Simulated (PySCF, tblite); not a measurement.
# C5H11GeNS: geometry, infrared bands and NMR shifts

What infrared bands and NMR shifts should C5H11GeNS (`C=[C]([GeH3])[C@@H](C)C(N)=S`) show?

Programs: tblite 0.8.0 and PySCF 2.14.0, with density-fitted response routines of our own. Each step states its level of theory. These are calculated values for one molecule in the gas phase, unless marked as measured. Atoms count from 0, in the outputs and in this text.

## (1) Starting geometry

19 atoms, charge 0, multiplicity 1; geometry from: force field or distance geometry start.

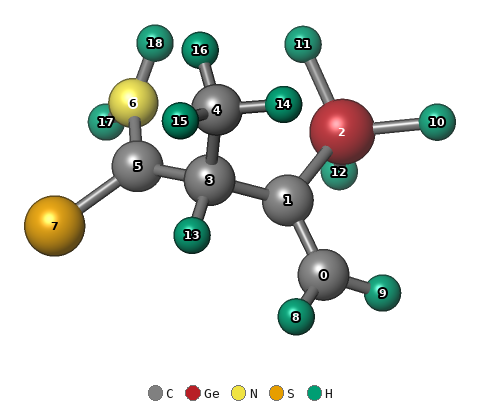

The starting geometry (carbon grey, germanium red, nitrogen yellow, sulfur amber, hydrogen teal), atoms numbered.

## (2) Geometry optimisation with GFN2-xTB

Job settings and geometry (Å):

```
{"job": {"kind": "relax", "xc": "GFN2-xTB", "basis": "xTB"}, "charge": 0, "multiplicity": 1}
C     -1.191000    -1.368900     1.426000
C     -0.715100    -0.484900     0.514600
Ge    -1.903200     0.860700    -0.085200
C      0.680700    -0.637500     0.086100
C      0.834200    -1.051500    -1.343300
C      1.556900     0.508400     0.363400
N      1.350900     1.818100    -0.157100
S      2.879800     0.306800     1.326800
H     -0.579700    -2.149600     1.812500
H     -2.239600    -1.290700     1.782700
H     -3.287500     0.278600    -0.520400
H     -1.330900     1.715100    -1.239900
H     -2.247000     1.867400     1.076500
H      1.128700    -1.504800     0.667900
H     -0.117500    -1.545700    -1.663400
H      1.641900    -1.766100    -1.474700
H      0.959400    -0.162900    -1.990400
H      1.517800     2.601500     0.535100
H      1.051400     2.015300    -1.124700
```

Run with:

```bash
> OMP_NUM_THREADS=1 python probes_run.py task.json out
```

The driver reads the jobs from task.json and runs them one after another.

Standard output:

```text
step      E/eV     max force
  0    -661.80613    2.979
  1    -662.16019    1.863
  2    -662.26136    0.954
  3    -662.31934    0.804
  4    -662.38771    0.658
  5    -662.44630    0.822
  6    -662.49475    0.581
  7    -662.53679    0.520
  8    -662.57102    0.483
  9    -662.60027    0.467
 10    -662.62228    0.366
 11    -662.63664    0.301
 12    -662.64851    0.397
 13    -662.65935    0.305
 14    -662.67232    0.324
 15    -662.68348    0.268
 16    -662.69462    0.319
 17    -662.70676    0.285
 18    -662.71706    0.250
 19    -662.72411    0.177
 20    -662.72936    0.191
 21    -662.73434    0.202
 22    -662.73858    0.140
 23    -662.74131    0.183
 24    -662.74353    0.146
 25    -662.74565    0.127
 26    -662.74957    0.122
 27    -662.75146    0.112
 28    -662.75428    0.106
 29    -662.75688    0.120
 30    -662.76077    0.139
 31    -662.76523    0.203
 32    -662.77002    0.232
 33    -662.77486    0.225
 34    -662.78002    0.160
 35    -662.78629    0.225
 36    -662.79295    0.252
 37    -662.79860    0.172
 38    -662.80170    0.142
 39    -662.80401    0.134
 40    -662.80804    0.170
 41    -662.81423    0.153
 42    -662.81805    0.117
 43    -662.82011    0.104
 44    -662.82184    0.097
 45    -662.82400    0.128
 46    -662.82645    0.197
 47    -662.82895    0.127
 48    -662.83078    0.084
 49    -662.83179    0.079
 50    -662.83358    0.107
 51    -662.83516    0.104
 52    -662.83663    0.080
 53    -662.83781    0.067
 54    -662.83888    0.093
 55    -662.83989    0.100
 56    -662.84087    0.091
 57    -662.84168    0.075
 58    -662.84234    0.057
 59    -662.84285    0.049
 60    -662.84330    0.047
 61    -662.84373    0.058
 62    -662.84424    0.067
 63    -662.84469    0.054
 64    -662.84505    0.044
 65    -662.84534    0.040
 66    -662.84564    0.041
 67    -662.84598    0.037
 68    -662.84633    0.039
 69    -662.84667    0.047
 70    -662.84706    0.054
 71    -662.84763    0.058
 72    -662.84837    0.059
 73    -662.84906    0.052
 74    -662.84952    0.055
 75    -662.84983    0.042
 76    -662.85013    0.045
 77    -662.85044    0.040
 78    -662.85072    0.056
 79    -662.85098    0.068
 80    -662.85128    0.055
 81    -662.85168    0.043
 82    -662.85214    0.079
 83    -662.85255    0.046
 84    -662.85286    0.069
 85    -662.85313    0.041
 86    -662.85344    0.041
 87    -662.85388    0.072
 88    -662.85431    0.076
 89    -662.85473    0.060
 90    -662.85516    0.045
 91    -662.85563    0.069
 92    -662.85610    0.064
 93    -662.85660    0.066
 94    -662.85714    0.074
 95    -662.85779    0.059
 96    -662.85862    0.077
 97    -662.85971    0.086
 98    -662.86094    0.075
 99    -662.86213    0.087
100    -662.86284    0.091
101    -662.86365    0.090
102    -662.86424    0.074
103    -662.86558    0.094
104    -662.86620    0.079
105    -662.86707    0.092
106    -662.86766    0.081
107    -662.86815    0.074
108    -662.86855    0.055
109    -662.86904    0.047
110    -662.86941    0.042
111    -662.86978    0.056
112    -662.87005    0.065
113    -662.87032    0.046
114    -662.87059    0.044
115    -662.87087    0.048
116    -662.87111    0.049
117    -662.87139    0.079
118    -662.87180    0.071
119    -662.87234    0.112
120    -662.87315    0.103
121    -662.87411    0.090
122    -662.87526    0.052
123    -662.87565    0.055
124    -662.87605    0.043
125    -662.87635    0.046
126    -662.87658    0.060
127    -662.87691    0.048
128    -662.87729    0.059
129    -662.87791    0.050
130    -662.87831    0.046
131    -662.87867    0.042
132    -662.87894    0.037
133    -662.87917    0.044
134    -662.87935    0.038
135    -662.87951    0.029
136    -662.87971    0.027
137    -662.87991    0.031
138    -662.88015    0.038
139    -662.88030    0.028
140    -662.88038    0.017
141    -662.88044    0.017
142    -662.88050    0.024
143    -662.88056    0.025
144    -662.88062    0.017
145    -662.88067    0.017
146    -662.88073    0.018
147    -662.88078    0.025
148    -662.88083    0.022
149    -662.88087    0.014
150    -662.88091    0.015
151    -662.88095    0.014
152    -662.88098    0.017
153    -662.88102    0.016
154    -662.88106    0.014
155    -662.88109    0.012
156    -662.88112    0.009
```

Relaxation path: (not every step is listed)

```csv
step,energy from step 0 (eV),largest force (eV/Å)
0,0.0000,2.9788
1,-0.3541,1.8633
2,-0.4552,0.9535
3,-0.5132,0.8035
4,-0.5816,0.6578
5,-0.6402,0.8217
6,-0.6886,0.5814
7,-0.7307,0.5204
8,-0.7649,0.4832
22,-0.9324,0.1401
36,-0.9868,0.2522
50,-1.0274,0.1068
64,-1.0389,0.0436
78,-1.0446,0.0562
92,-1.0500,0.0637
106,-1.0615,0.0808
120,-1.0670,0.1032
134,-1.0732,0.0382
148,-1.0747,0.0220
151,-1.0748,0.0136
152,-1.0748,0.0175
153,-1.0749,0.0162
154,-1.0749,0.0137
155,-1.0750,0.0117
156,-1.0750,0.0091
```

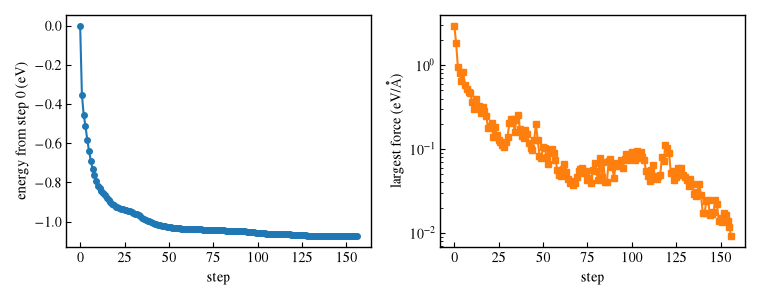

Energy and force, step by step.

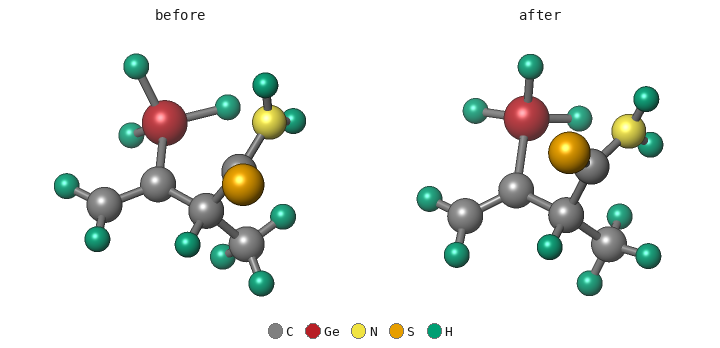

Before and after, at one scale.

Close pairs (by a distance rule), those that changed most:

```csv
bond,before (Å),after (Å),change (Å)
Ge2–H12,1.575,1.492,-0.083
C5–N6,1.424,1.347,-0.078
Ge2–H10,1.563,1.495,-0.069
C1–Ge2,1.893,1.960,+0.067
N6–H17,1.059,1.009,-0.050
Ge2–H11,1.546,1.502,-0.044
C1–C3,1.468,1.512,+0.044
C3–H13,1.136,1.095,-0.042
```

The end geometry stands in the next job.

## (3) Harmonic vibrations with GFN2-xTB

Job settings and geometry (Å):

```
{"job": {"kind": "ir", "xc": "GFN2-xTB", "basis": "xTB"}, "charge": 0, "multiplicity": 1}
C     -1.292971    -1.563245     1.214381
C     -0.712585    -0.584741     0.535759
Ge    -1.731347     1.032684     0.103784
C      0.738916    -0.681387     0.124038
C      0.844936    -0.984672    -1.372097
C      1.396403     0.604205     0.536389
N      1.263575     1.659869    -0.289305
S      2.107736     0.763394     2.001680
H     -0.766215    -2.457598     1.512593
H     -2.331823    -1.505048     1.499567
H     -3.176736     0.744614     0.354248
H     -1.598548     1.440610    -1.335508
H     -1.340589     2.210806     0.931701
H      1.213925    -1.490621     0.687867
H      0.506976    -2.002085    -1.554047
H      1.875158    -0.899080    -1.713601
H      0.211107    -0.319580    -1.958351
H      1.720537     2.517664    -0.019574
H      1.061742     1.523460    -1.266986
```

Standard output:

```text
mode    cm-1     km/mol
  1      29.6      5.42
  2      54.9      1.31
  3     112.3      6.75
  4     168.4      1.45
  5     197.2      0.05
  6     209.9      0.88
  7     255.6      3.27
  8     267.5      1.99
  9     304.8      1.09
 10     347.2     11.66
 11     396.5     10.08
 12     409.6    142.54
 13     471.7     28.85
 14     522.2     25.86
 15     539.5     41.75
 16     567.1     72.58
 17     583.3     84.56
 18     604.8     61.15
 19     711.8      2.07
 20     788.3    390.73
 21     799.2     29.31
 22     861.3    113.88
 23     871.5     82.75
 24     899.6     10.96
 25     909.3     28.76
 26     944.6      2.80
 27    1015.2      3.47
 28    1073.6     17.55
 29    1089.4      5.18
 30    1172.9      8.73
 31    1208.1     75.51
 32    1257.6     14.32
 33    1316.1     22.71
 34    1348.4     69.59
 35    1402.1      2.29
 36    1408.4      0.68
 37    1471.4    231.68
 38    1488.8      3.44
 39    1507.4     13.68
 40    1665.5      1.31
 41    1958.8    213.98
 42    2051.1    386.34
 43    2083.4    439.17
 44    2947.1     22.60
 45    3000.3     32.60
 46    3020.8     30.17
 47    3042.8     15.98
 48    3065.1     24.90
 49    3090.2     40.16
 50    3426.7     28.53
 51    3489.2     12.95
```

The strongest bands and the atoms that carry them (share of the mass-weighted mode):

```csv
cm⁻¹,km/mol,atoms
410,142.5,H18 85 %
583,84.6,"C1 32 %, H11 17 %, H12 12 %"
788,390.7,"H12 30 %, H11 30 %, H10 28 %"
861,113.9,"H11 55 %, H10 24 %, H12 20 %"
1471,231.7,"N6 26 %, H17 23 %, C5 23 %, H18 18 %"
1959,214.0,"H11 72 %, H10 16 %, H12 11 %"
2051,386.3,"H10 51 %, H11 27 %, H12 21 %"
2083,439.2,"H12 66 %, H10 32 %"
```

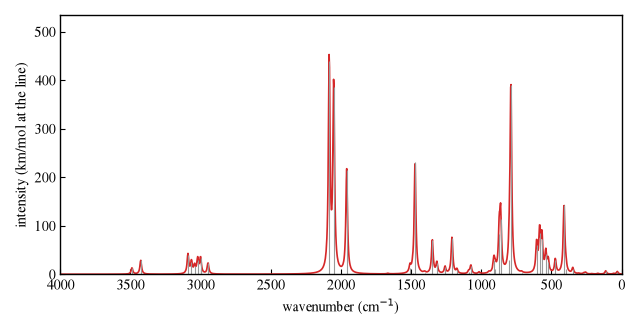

The infrared spectrum from these modes, unscaled. Lines are broadened to a width of 14 cm⁻¹ (Lorentzian).

## (4) Shielding tensors: PBE0/pcSseg-1

Settings changed since step 3:

```diff
@@ -1,2 +1,2 @@
-{"job": {"kind": "ir", "xc": "GFN2-xTB", "basis": "xTB"}, "charge": 0, "multiplicity": 1}
+{"job": {"kind": "nmr", "xc": "PBE0", "basis": "pcSseg-1"}, "charge": 0, "multiplicity": 1}
 C     -1.292971    -1.563245     1.214381
```

Method: GIAO PBE0/pcSseg-1 NMR shielding, non-relativistic, gas phase.

Standard output:

```text
coarse grid: 71944 points
cycle   1  E = -2725.9895709397  dE =  3.438e-01  |g| = 9.470e-01  |ddm| = 4.117e+00
cycle   2  E = -2725.8738119697  dE =  1.158e-01  |g| = 1.122e+00  |ddm| = 1.744e+00
cycle   3  E = -2726.0658207901  dE = -1.920e-01  |g| = 3.280e-01  |ddm| = 1.405e+00
cycle   4  E = -2726.0932389447  dE = -2.742e-02  |g| = 8.433e-02  |ddm| = 4.663e-01
cycle   5  E = -2726.0946876488  dE = -1.449e-03  |g| = 2.416e-02  |ddm| = 1.050e-01
cycle   6  E = -2726.0948221066  dE = -1.345e-04  |g| = 7.028e-03  |ddm| = 2.469e-02
cycle   7  E = -2726.0948331519  dE = -1.105e-05  |g| = 2.175e-03  |ddm| = 8.767e-03
cycle   8  E = -2726.0948344150  dE = -1.263e-06  |g| = 4.159e-04  |ddm| = 2.880e-03
final grid: 150912 points
cycle   9  E = -2726.0948107182  dE = -3.289e-08  |g| = 6.715e-04  |ddm| = 2.930e-03
cycle  10  E = -2726.0948104825  dE =  2.357e-07  |g| = 1.182e-03  |ddm| = 1.899e-03
cycle  11  E = -2726.0948108207  dE = -3.382e-07  |g| = 1.503e-04  |ddm| = 1.329e-03
cycle  12  E = -2726.0948108262  dE = -5.526e-09  |g| = 2.247e-05  |ddm| = 1.765e-04
cycle  13  E = -2726.0948108263  dE = -1.082e-10  |g| = 7.656e-06  |ddm| = 2.841e-05
converged SCF energy = -2726.0948108263

GIAO shielding tensors (ppm)
atom      isotropic    diamagn.    paramagn.     s11        s22        s33       span
  0 C       50.200     251.378    -201.178    -61.666     68.576    143.691    205.357
  1 C       31.474     264.873    -233.399    -79.898     23.643    150.678    230.576
  2 Ge    1571.002    2755.089   -1184.088   1460.132   1587.189   1665.684    205.552
  3 C      124.158     243.694    -119.536    104.415    127.840    140.219     35.804
  4 C      166.812     248.886     -82.074    151.406    162.896    186.133     34.727
  5 C      -32.361     257.106    -289.467   -196.255    -29.998    129.171    325.425
  6 N      121.938     321.251    -199.313     10.123    157.924    197.768    187.645
  7 S       88.564    1057.447    -968.883   -314.004     46.875    532.822    846.826
  8 H       25.500      31.392      -5.892     21.459     24.666     30.375      8.916
  9 H       25.925      30.778      -4.853     22.602     23.418     31.754      9.152
 10 H       28.207      29.726      -1.518     21.262     22.928     40.432     19.171
 11 H       27.737      29.737      -2.000     20.884     24.507     37.821     16.937
 12 H       27.722      29.219      -1.497     20.282     24.381     38.502     18.221
 13 H       27.787      33.884      -6.097     24.170     28.336     30.855      6.685
 14 H       30.472      30.284       0.188     26.113     28.208     37.094     10.982
 15 H       30.595      30.053       0.542     26.622     27.590     37.574     10.953
 16 H       30.401      31.727      -1.326     26.393     31.034     33.776      7.383
 17 H       25.196      31.423      -6.227     21.680     22.220     31.689     10.009
 18 H       25.834      33.448      -7.614     21.861     24.410     31.232      9.371
```

Wall time 3.5 min (1 thread of Intel Xeon at 2.50GHz, shared host); peak memory 1 GiB.

The references, computed at this level on geometries of the same kind, shield at (ppm): ¹H TMS 31.72, ¹³C TMS 186.9, ¹⁵N NH3 267.7, ³³S CS2 504, ⁷³Ge GeMe4 1331. Their shielding less the atom's gives the shift. The references are single molecules in the gas phase, so shifts against H2O, NH3, PH3, H3PO4 or CFCl3 are not on the usual liquid scales and can be off by tens of ppm. Atoms listed in one row are averaged.

```csv
atoms,environment,σ (ppm),δ (ppm)
C5,thiocarbonyl carbon,-32.4,219.3
C1,fully substituted alkene carbon,31.5,155.5
C0,terminal =CH2 carbon,50.2,136.7
C3,allylic sp3 CH,124.2,62.8
C4,methyl carbon,166.8,20.1
H17,hydrogen on a thioamide-type nitrogen,25.20,6.52
H8,hydrogen on a terminal =CH2 carbon,25.50,6.22
H18,hydrogen on a thioamide-type nitrogen,25.83,5.88
H9,hydrogen on a terminal =CH2 carbon,25.92,5.79
H13,hydrogen on an allylic sp3 CH,27.79,3.93
"H10, H11, H12",hydrogen on a germanium bonded to C,27.89,3.83
"H14, H15, H16",hydrogen on a methyl carbon,30.49,1.23
Ge2,"germanium bonded to C, 3 H",1571,-240
N6,thioamide-type nitrogen,121.9,145.8
S7,thione sulfur,89,415
```

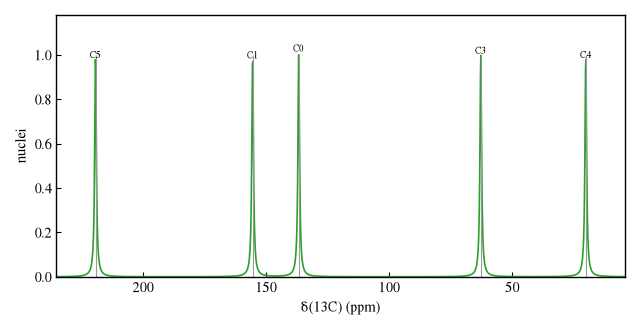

¹³C lines at the computed shifts, without couplings. Lines are broadened to a width of 0.80 ppm (Lorentzian).

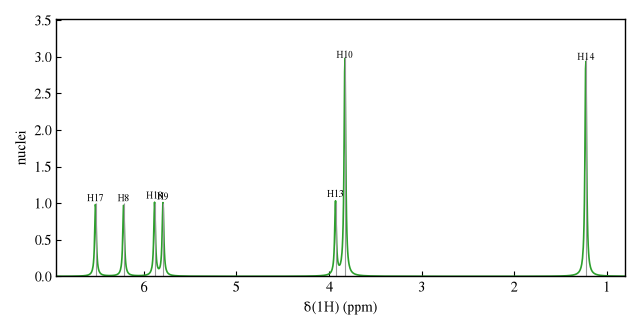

¹H lines at the computed shifts, without couplings. Lines are broadened to a width of 0.02 ppm (Lorentzian).

The run also stored atomic charges by several schemes (e):

```csv
atoms,Mulliken,IAO,Hirshfeld,ESP fit
C0,-0.05,-0.29,-0.09,-0.51
C1,-0.52,-0.20,-0.07,-0.11
Ge2,0.37,0.46,0.28,0.27
C3,-0.19,-0.12,-0.03,0.62
C4,-0.19,-0.42,-0.12,-0.52
C5,-0.06,0.06,0.08,-0.16
N6,-0.29,-0.44,-0.13,-0.46
S7,-0.15,-0.23,-0.23,-0.27
```

IAO charges:

C0 -0.29; C1 -0.20; Ge2 0.46; C3 -0.12; C4 -0.42; C5 0.06; N6 -0.44; S7 -0.23; H8 0.15; H9 0.15; H10 -0.09; H11 -0.11; H12 -0.08; H13 0.16; H14 0.16; H15 0.14; H16 0.13; H17 0.29; H18 0.28

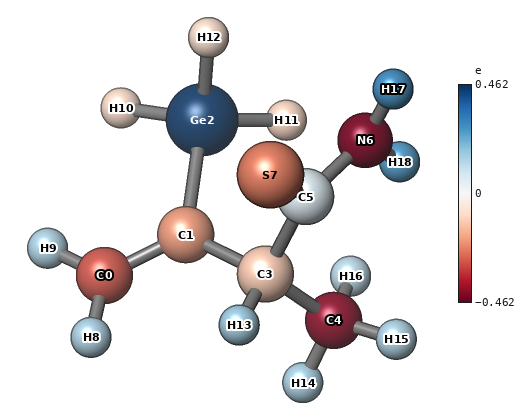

IAO charges, as colours on the atoms.

Mayer bond orders: C0–C1 2.00, C1–Ge2 0.81, C1–C3 0.95, C3–C4 1.02, C3–C5 0.94, C5–N6 1.25, C5–S7 1.73.

The fields below are evaluated on a grid from the run's orbitals.

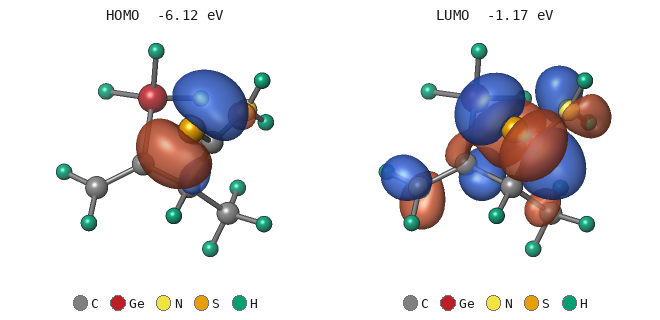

Frontier orbitals at PBE0/pcSseg-1; each surface holds 70 % of the orbital's density, blue and red mark the sign.

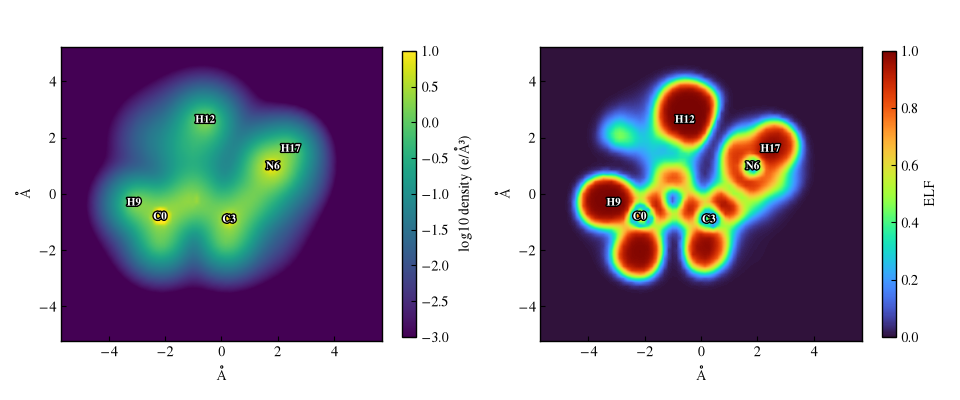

Density (left) and ELF (right) in a plane through or near 6 of the atoms.

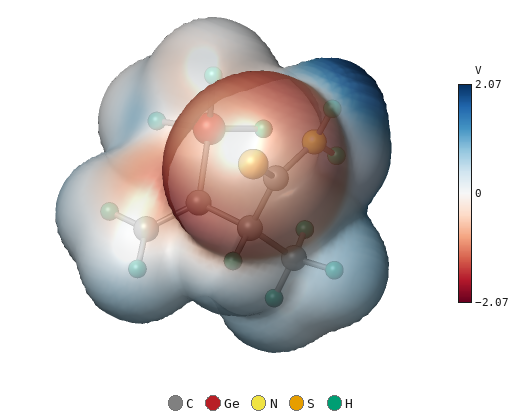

Electrostatic potential on the surface of density 0.002 e/bohr³; red is low, blue high. It runs from -1.35 V near S7 to 2.07 V near H18.

## (5) Results

```
                                                              quantity                                         value
                             strongest single infrared mode (GFN2-xTB)                         2083 cm⁻¹, 439 km/mol
                                          zero-point energy (GFN2-xTB)                                 89.2 kcal/mol
                                ¹³C shifts against TMS (PBE0/pcSseg-1)           219.3, 155.5, 136.7, 62.8, 20.1 ppm
¹H shifts against TMS (PBE0/pcSseg-1, means over atoms taken as alike)  6.52, 6.22, 5.88, 5.79, 3.93, 3.83, 1.23 ppm
                             ⁷³Ge shifts against GeMe4 (PBE0/pcSseg-1)                                      -240 ppm
                                ¹⁵N shifts against NH3 (PBE0/pcSseg-1)                                     145.8 ppm
                                ³³S shifts against CS2 (PBE0/pcSseg-1)                                       415 ppm
                                 surface potential, least and greatest                            -1.35 V and 2.07 V
```

Over 156 steps the energy fell by 1.075 eV; of the close pairs, Ge2–H12 changed most, 1.575 to 1.492 Å. All 51 modes are real, so the xTB geometry is a minimum. The strongest single mode, at 2083 cm⁻¹, moves mainly H12. Unscaled tight-binding wavenumbers are off by several per cent, some by more. Its intensities can rank the bands wrongly. C5 (thiocarbonyl carbon) lies farthest downfield among carbon, at 219.3 ppm; the small n→π* gap of C=S deshields it strongly. At PBE0/pcSseg-1: The largest span, 847 ppm, is at S7, where the paramagnetic term is -969 ppm. At PBE0/pcSseg-1, counted by nearest atom on the grid, the HOMO lies on S7 83 %, the LUMO on C5 33 %; S7 27 %. Spin-orbit coupling is left out, which matters for shieldings and couplings at and beside the heavy atoms.
